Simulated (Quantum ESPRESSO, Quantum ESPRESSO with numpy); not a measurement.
# Carriers in GeF2 (invented, fluorite type), part 7 of 7

Wanted: the gap, valleys, effective masses and constant-relaxation-time transport of GeF2 (invented, fluorite type).

Quantum ESPRESSO 7.5; DFT LDA, scalar-relativistic, plane waves, GBRV ultrasoft pseudopotentials.

So far. Step 6 (Bands along a path): The path shows an indirect gap of 3.67 eV (valence top at L, conduction bottom between Γ and X). The least direct gap is 4.07 eV. Step 9 (Curvature at the band edges): The refined gap is 3.662 eV, 6 meV under the value on the ground-state mesh, which misses an extremum.

### Step 10. Boltzmann transport at constant relaxation time

The bands are interpolated by star functions and summed on a fine mesh. With rigid bands and one relaxation time τ, the Seebeck coefficient is free of τ and the conductivities scale with it.

This step: DFT LDA, scalar-relativistic, plane waves, GBRV ultrasoft pseudopotentials (Quantum ESPRESSO with numpy post-processing).

This step gave:

| Quantity | Value |
| --- | --- |
| hole density-of-states mass at 300 K | 26.1 m_e, all valleys |
| electron density-of-states mass at 300 K | 2.99 m_e, all valleys; rough where light |
| gap used | 3.662 eV |

Rigid bands, constant relaxation time; rows that the mesh does not resolve are left out; x, y and z agree. Transport, by row, the first 40 of 48 rows:

```
T (K)  doping (cm^-3, + holes)  mu - E_VBM (eV)  S x (uV/K)  sigma/tau x (1/(Ω m s))  kappa_e/tau x (W/(m K s))  S² sigma/tau x (W/(m K² s))  R_H, B along z (cm³/C)  Lorenz number (1e-8 V²/K²)  conductivity mass (m_e)  minority/majority carriers  mean S with tau ~ 1/DOS (uV/K)
  300                 -1.00e21            3.788       -69.3                  3.73e19                    2.42e14                      1.79e11                -0.00526                        2.16                    0.755                    7.70e-64                           -55.1
  300                 -3.00e20            3.705      -148.3                  1.14e19                    6.38e13                      2.51e11                 -0.0175                        1.86                    0.739                    6.50e-62                          -128.8
  300                 -1.00e20            3.662      -235.7                  3.84e18                    2.00e13                      2.13e11                 -0.0526                        1.74                    0.735                    1.00e-60                          -210.1
  300                 -3.00e19            3.626      -336.7                  1.15e18                    5.87e12                      1.31e11                  -0.176                        1.69                    0.733                    1.40e-59                          -307.5
  300                 -1.00e19            3.596      -430.6                  3.85e17                    1.94e12                      7.14e10                  -0.527                        1.68                    0.732                    1.30e-58                          -400.1
  300                 -3.00e18            3.565        -534                  1.16e17                    5.81e11                      3.29e10                   -1.76                        1.68                    0.732                    1.50e-57                          -503.1
  300                 -1.00e18            3.536      -628.6                  3.85e16                    1.94e11                      1.52e10                   -5.27                        1.68                    0.732                    1.30e-56                          -597.6
  300                 -1.00e17            3.477        -827                  3.85e15                    1.94e10                       2.63e9                   -52.7                        1.68                    0.732                    1.30e-54                          -795.9
  300                  1.00e17           0.2694        1088                  8.66e14                     3.02e9                       1.03e9                  -0.543                        1.16                     3.25                    1.30e-54                            1110
  300                  1.00e18           0.2098       889.7                  8.66e15                    3.02e10                       6.86e9                 -0.0543                        1.16                     3.25                    1.30e-56                           911.4
  300                  3.00e18           0.1814         795                  2.60e16                    9.05e10                      1.64e10                 -0.0182                        1.16                     3.25                    1.50e-57                           816.8
  300                  1.00e19           0.1503       691.3                  8.66e16                    3.02e11                      4.14e10                -0.00549                        1.16                     3.25                    1.30e-58                           713.1
  300                  3.00e19           0.1218       596.6                  2.60e17                    9.05e11                      9.25e10                -0.00187                        1.16                     3.25                    1.50e-59                           618.5
  300                  1.00e20           0.0905       492.8                  8.65e17                    3.02e12                      2.10e11                -6.07e-4                        1.16                     3.26                    1.30e-60                           515.1
  300                  3.00e20           0.0616         398                  2.59e18                    9.08e12                      4.11e11                -2.45e-4                        1.17                     3.26                    1.40e-61                           421.4
  300                  1.00e21           0.0286       293.9                  8.58e18                    3.05e13                      7.41e11                -1.17e-4                        1.19                     3.28                    1.20e-62                           320.7
  600                 -1.00e21            3.776      -122.8                  3.66e19                    4.24e14                      5.52e11                -0.00529                        1.93                    0.769                    1.40e-31                            -101
  600                 -3.00e20            3.672        -216                  1.12e19                    1.16e14                      5.23e11                 -0.0175                        1.73                    0.755                    3.40e-30                          -192.1
  600                 -1.00e20            3.604        -308                  3.75e18                    3.75e13                      3.56e11                 -0.0526                        1.67                    0.751                    3.90e-29                          -282.6
  600                 -3.00e19            3.537      -410.8                  1.13e18                    1.11e13                      1.90e11                  -0.175                        1.64                    0.749                    4.70e-28                          -384.8
  600                 -1.00e19            3.479      -505.2                  3.76e17                    3.70e12                      9.60e10                  -0.526                        1.64                    0.749                    4.30e-27                            -479
  600                 -3.00e18            3.417      -608.9                  1.13e17                    1.11e12                      4.18e10                   -1.75                        1.63                    0.749                    4.80e-26                          -582.5
  600                 -1.00e18             3.36      -703.5                  3.76e16                    3.69e11                      1.86e10                   -5.26                        1.63                    0.749                    4.30e-25                          -677.2
  600                 -1.00e17            3.241      -901.9                  3.76e15                    3.69e10                       3.06e9                   -52.6                        1.63                    0.749                    4.30e-23                          -875.6
  600                  1.00e17           0.5784        1122                  8.07e14                     4.92e9                       1.02e9                   -7.17                        1.02                     3.49                    4.30e-23                               -
  600                  1.00e18           0.4594         923                  8.07e15                    4.92e10                       6.88e9                  -0.717                        1.02                     3.49                    4.30e-25                           963.5
  600                  3.00e18           0.4026       828.4                  2.42e16                    1.48e11                      1.66e10                  -0.239                        1.02                     3.49                    4.80e-26                           868.8
  600                  1.00e19           0.3403       724.6                  8.07e16                    4.92e11                      4.24e10                 -0.0718                        1.02                     3.49                    4.30e-27                           765.1
  600                  3.00e19           0.2834       629.9                  2.42e17                    1.48e12                      9.61e10                  -0.024                        1.02                     3.49                    4.80e-28                           670.4
  600                  1.00e20           0.2209       526.1                  8.07e17                    4.93e12                      2.23e11                -0.00722                        1.02                     3.49                    4.30e-29                           566.6
  600                  3.00e20           0.1635       431.2                  2.42e18                    1.48e13                      4.50e11                -0.00244                        1.02                      3.5                    4.70e-30                           471.8
  600                  1.00e21           0.0988       326.5                  8.04e18                    5.01e13                      8.57e11                -7.67e-4                        1.04                     3.51                    4.10e-31                           367.5
  900                 -1.00e21            3.753      -160.9                  3.58e19                    5.85e14                      9.27e11                -0.00532                        1.82                    0.787                    9.80e-21                          -134.1
  900                 -3.00e20            3.624      -258.3                  1.09e19                    1.66e14                      7.29e11                 -0.0177                        1.69                    0.773                    1.70e-19                          -230.8
  900                 -1.00e20            3.528      -351.3                  3.66e18                    5.42e13                      4.52e11                 -0.0529                        1.65                    0.769                    1.80e-18                          -323.4
  900                 -3.00e19            3.431      -454.5                  1.10e18                    1.62e13                      2.27e11                  -0.176                        1.63                    0.768                    2.10e-17                          -426.4
  900                 -1.00e19            3.345        -549                  3.67e17                    5.37e12                      1.11e11                  -0.529                        1.63                    0.768                    1.90e-16                          -520.8
  900                 -3.00e18            3.251      -652.7                  1.10e17                    1.61e12                      4.69e10                   -1.76                        1.62                    0.768                    2.10e-15                          -624.5
  900                 -1.00e18            3.166      -747.4                  3.67e16                    5.37e11                      2.05e10                   -5.29                        1.62                    0.768                    1.90e-14                          -719.2
  900                 -1.00e17            2.987      -945.8                  3.67e15                    5.37e10                       3.28e9                   -52.9                        1.62                    0.767                    1.90e-12                          -917.6
```

Mean of the diagonal. The Seebeck coefficient by p-type doping:

```
p-type doping (cm^-3)  300 K (μV/K)  600 K (μV/K)  900 K (μV/K)
               1.0e17          1088          1122          1137
               1.0e18           890           923           938
               3.0e18           795           828           844
               1.0e19           691           725           740
               3.0e19           597           630           645
               1.0e20           493           526           541
               3.0e20           398           431           446
               1.0e21           294           326           342
```

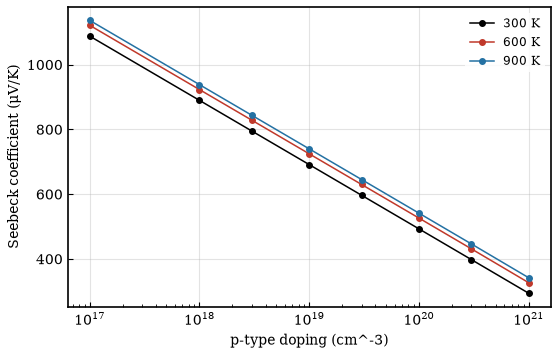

Seebeck coefficient, plotted against p-type doping.

The density of states has structure finer than the step of the table below, so its rows give means over 0.5 eV, whole bins alone (the curve runs from -1.5 to 5.14 eV). Peaks (eV: height): -0.02: 6.73, 4.70: 2.95.

Table of density of states by energy, zero at the valence-band maximum; means over each step:

```
energy (eV)  density of states (states/eV/cell)
       -1.0                               0.412
       -0.5                                1.19
        0.0                                2.04
        0.5                                   0
        1.0                                   0
        1.5                                   0
        2.0                                   0
        2.5                                   0
        3.0                                   0
        3.5                              0.0475
        4.0                               0.568
        4.5                                1.44
```

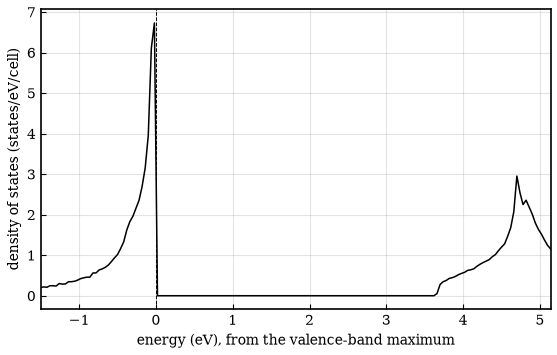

Density of states against energy.

Settings: bands on 18×18×18 points, 1247 star functions (5 a point), sums on 108×108×108; no shift of the gap.

The thermal density-of-states mass of electrons, 3.0 mₑ, agrees with 2.8 mₑ from the curvature and the valley count.

### Step 11. Outcome

- gap: 3.662 eV, indirect
- valence-band maximum: L
- conduction-band minimum: Γ–X at 0.80
- electron masses (mₑ): 0.516, 0.516, 2.28
- electron valleys: 6
- hole masses (mₑ): 0.833, 17.7, 17.7
- hole valleys: 4
- Seebeck coefficient at 300 K, n-type 1e19 cm⁻³ (x, y, z): -431, -431, -431 µV/K
- Seebeck coefficient at 300 K, p-type 1e19 cm⁻³ (x, y, z): 691, 691, 691 µV/K

GeF2 (invented, fluorite type) has an indirect gap of 3.66 eV at this level, from L to Γ–X at 0.80, with conductivity masses of 0.69 mₑ (from the curvature) for electrons and 2.3 mₑ for holes. The conduction valley is strongly anisotropic: its heaviest mass is 4.4 times its lightest. At 1e20 cm⁻³ and 300 K the power factor over τ is about equal for electrons and holes. Between 1e17 and 1e18 cm⁻³ the Seebeck coefficient of holes falls by 198 µV/K, the (k/e) ln 10 = 198 µV/K a decade of a non-degenerate gas. At 300 K and 1e18 cm⁻³ the holes give a Lorenz number of 1.16e-8 V²/K², against 1.86e-8 for one parabolic band: bands that are flat along one direction or narrow against kT pull it down (1.49e-8 in two dimensions). Holes in wide-gap halides tend to trap themselves and hop, and such crystals are hard to dope, so the p-type rows are formal. Semilocal functionals usually give gaps that are too small, and light masses that are too light along with them. Spin–orbit coupling is left out, which can shift and split bands of the heavier elements. The structure was built on a prototype and is not known to exist; its stability against other structures was not tested. A zone-centre mode is imaginary: this structure is unstable and would distort.

Wall times in the study that this comes from, which may hold more runs than are used here (Quantum ESPRESSO's pw.x, LDA, GeF2, 3 atoms, cutoff 45 Ry), all on 4 MPI ranks of Arm Neoverse V2, shared host:

| run | k-mesh | dense mesh | runs | wall time |
| --- | --- | --- | --- | --- |
| SCF | 6×6×6 | – | 1 | 2 s |
| cell relaxation | 8×8×8 | – | 1 | 15 s |
| SCF | 8×8×8 | – | 1 | 3.9 s |
| states at fixed density | 18×18×18 | 18×18×18 | 1 | 8.7 s |
| bands at fixed density | – | – | 4 | 2.4 to 7.1 s each |

Each time is that of one step. Some steps read the files of earlier runs, which need not all be listed here.

[Launcher and loader lines and one remark on files are left out of these logs.]

[Logs are printed without paths, hosts, clocks, repeated set-up lines and the standing remarks that a program may print on its own settings, such as how far it seeks lower states.]

[Hosts, paths, dates, database ids (printed as entryN), source tags and the programs' standing remarks are cut or masked in the printed files.]
